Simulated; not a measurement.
System: C2H3BeNaO.

Input

```
crystal:
  periodic: [false, false, false]
  atoms:
    - symbol: C
      position_ang: [-0.216488, 1.391628, -1.628884]
    - symbol: C
      position_ang: [-0.528854, 1.358488, -2.951655]
    - symbol: Be
      position_ang: [0.077426, 1.410863, 0.030405]
    - symbol: Na
      position_ang: [0.181984, 3.732136, -2.399331]
    - symbol: O
      position_ang: [0.876110, 2.111726, -1.157771]
    - symbol: H
      position_ang: [0.051212, 1.342649, 1.376939]
    - symbol: H
      position_ang: [0.208649, 1.664119, -3.722570]
    - symbol: H
      position_ang: [-1.396660, 0.799138, -3.310302]
basis:
  gaussian:
    orbitals: def2-TZVPD
hamiltonian:
  xc: pbe0
output:
  forces: true
  orbitals: {seedname: orbitals}
```

Run with:

```sh
dft run input.yaml --threads 2 --pin off --max-ram 4350MiB --events-out events.jsonl --progress --plain --runs-dir runs
```

Geometry: r2SCAN-D4/def2-SVP.

Theory: isolated molecule in a Gaussian basis; Kohn-Sham density functional theory, functional PBE0.

> Predict the electron density and electron localisation function between the atoms.

C–C (1.36 Å): ρ at the midpoint is about 2.3 e/Å³; the ELF peaks at about 0.95 between the atoms, as expected for localised, covalent bonding.
C–O (1.39 Å): ρ at the midpoint is about 2.1 e/Å³, with its minimum of 1.9 e/Å³ about 0.5 Å from C; the ELF peaks at about 0.85 between the atoms: a polar covalent bond.
Be–O (1.59 Å): ρ is about 1 e/Å³ halfway; the ELF peaks at about 0.85 in the valence shell of O, 0.6 Å from its nucleus, and is about 0.70 at the midpoint.
C–Be (1.69 Å): ρ is about 0.83 e/Å³ halfway; the ELF peaks at about 0.85 between the atoms; a shared but strongly polarised pair.

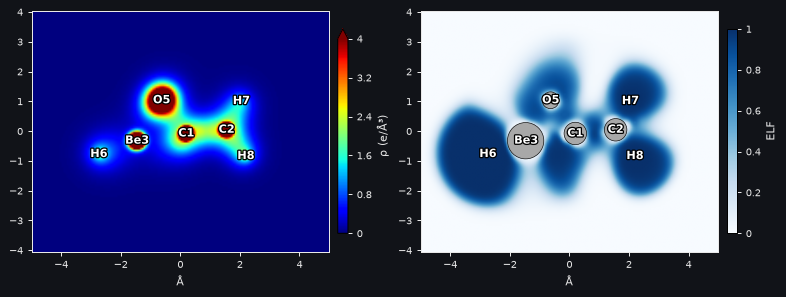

Computed electron density and electron localisation function on the plane of atoms C1, Be3 and O5, in this order. Grey discs cover the atomic cores in the ELF map. 

Run time: the run behind this (8 atoms in its input) needed 5.7 s of wall time on 2 threads of Arm Neoverse V1. The host was shared, so the time is rough. The program was a development build.
